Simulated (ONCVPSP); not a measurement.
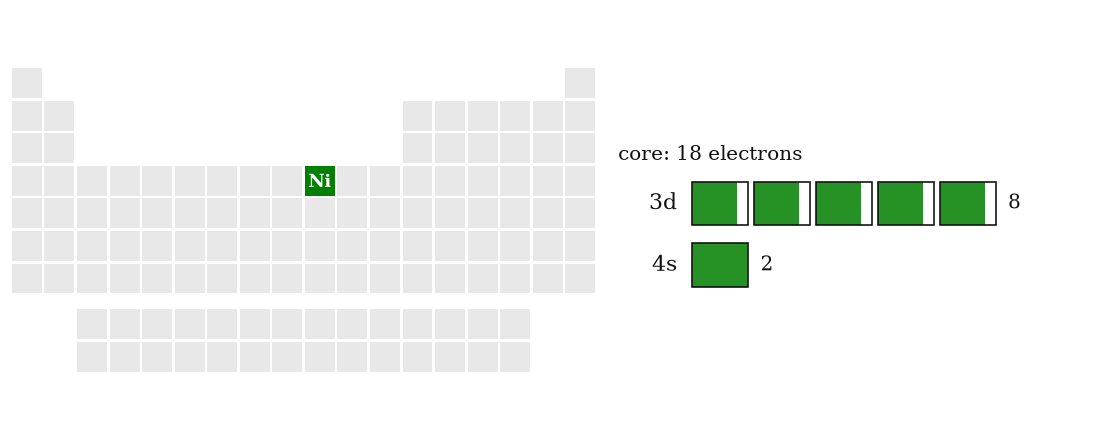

Left, the place of nickel in the periodic table; right, the valence shells of the reference configuration: a box for each of the 2l + 1 orbitals, shaded by the share of the shell that is filled, with the electron count at the right.

Pseudopotential generation for Ni

- system: nickel (Ni, Z = 28), core [Ar], reference valence 3d8 4s2, valence charge 10.
- method: ONCV potential, LDA (Perdew-Wang 92), scalar-relativistic, made with ONCVPSP 4.0.1

### The input
```
# ATOM AND REFERENCE CONFIGURATION
# atsym  z   nc   nv     iexc    psfile
  Ni 28.00    5    2  -001012      upf
#
#   n    l    f
    1    0    2.00
    2    0    2.00
    2    1    6.00
    3    0    2.00
    3    1    6.00
    3    2    8.00
    4    0    2.00
#
# PSEUDOPOTENTIAL AND OPTIMIZATION
# lmax
    2
#
#   l,   rc,      ep,       ncon, nbas, qcut
    0    1.95    0.00    3    7    4.20
    1    1.75    0.27    5    8    5.20
    2    0.90    0.00    4    8   14.90
#
# LOCAL POTENTIAL
# lloc, lpopt,  rc(5),   dvloc0
    4    4    0.85    0.00
#
# VANDERBILT-KLEINMAN-BYLANDER PROJECTORs
# l, nproj, debl
    0    2    1.50
    1    3    3.60
    2    2    0.50
#
# MODEL CORE CHARGE
# icmod, fcfact, rcfact
    2    0.45    0.65
#
# LOG DERIVATIVE ANALYSIS
# epsh1, epsh2, depsh
   -2.00    5.00    0.02
#
# OUTPUT GRID
# rlmax, drl
    6.00    0.01
#
# TEST CONFIGURATIONS
# ncnf
    4
# nvcnf
#   n    l    f
    2
    3    2    8.00
    4    0    1.00
#
    2
    3    2    8.00
    4    0    0.00
#
    2
    3    2    7.00
    4    0    0.00
#
    3
    3    2    7.00
    4    0    2.00
    4    1    1.00
#
```

Hardware: 1 CPU thread, shared host.

Launched with:
```bash
oncvpsp.x < Ni.dat > Ni.out
```

### Output (extracts)
```
ONCVPSP  (Optimized Norm-Conservinng Vanderbilt PSeudopotential)
scalar-relativistic version 4.0.1

#   n    l    f        energy (Ha)
    1    0    2.00    -3.0116500E+02
    2    0    2.00    -3.6008068E+01
    2    1    6.00    -3.1022103E+01
    3    0    2.00    -4.0608346E+00
    3    1    6.00    -2.6187495E+00
    3    2    8.00    -3.3590010E-01
    4    0    2.00    -2.1533508E-01

Reference configufation results
  iterations    33
  all-electron total energy (Ha)   -1.51806003D+03

Begin loop to  construct optimized pseudo wave functions
and semi-local pseudopoentials for all angular momenta

   Wellstate for l =  0  n =  5
     eigenvalue =   1.2847
     asymptotic potential =   1.7847
     half-point radius =  3.2540

Calculating optimized projector #   1

 for l=   0

    Fraction of norm inside rc  0.234910
    Optimizing pswf for qcut=   4.19 a_B^-1,  ecut=   8.79 Ha
    Residual kinetic energy error=  1.05D-05 Ha
 ERROR pspot:  first pseudo wave function has node,          program will stop
 ERROR pspot: try changing psp parameters for this l
```

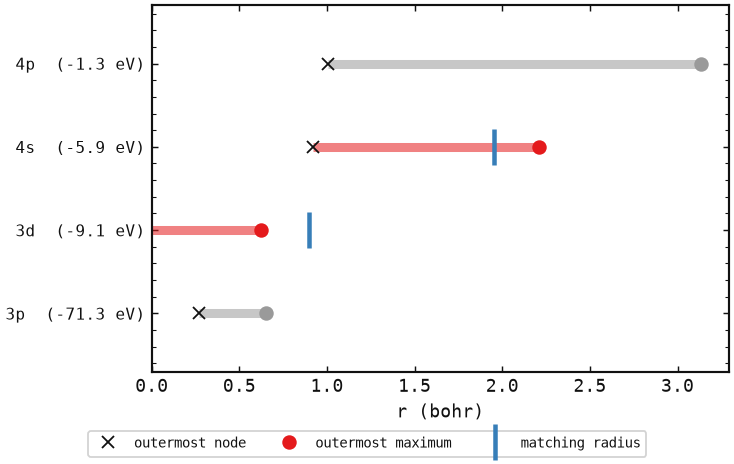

Outer shells of the all-electron reference atom: each bar runs from the outermost node (or the nucleus) to the outermost maximum of u(r); the tick is the radius chosen for the pseudo-wave. Shells without a tick have no pseudo-wave of their own. Levels, nodes and maxima are from ld1.x, scalar-relativistic.

- Radii against the shells: 3d: 0.90 bohr, outside the maximum; 4s: 1.95 bohr, between node and maximum.

### What the run reported

| quantity | value |
| --- | --- |
| outcome | ended with an error |

### What went wrong

The generator stopped with the message “ERROR pspot: first pseudo wave function has node, program will stop”. In words: the optimised pseudo-wave of the first projector has a node, so the radial equation cannot be inverted for a potential. It was at work on the s channel when it stopped.

Time and hardware: the ONCVPSP run behind this lasted 0.26 s of wall time on one thread (processor not recorded).
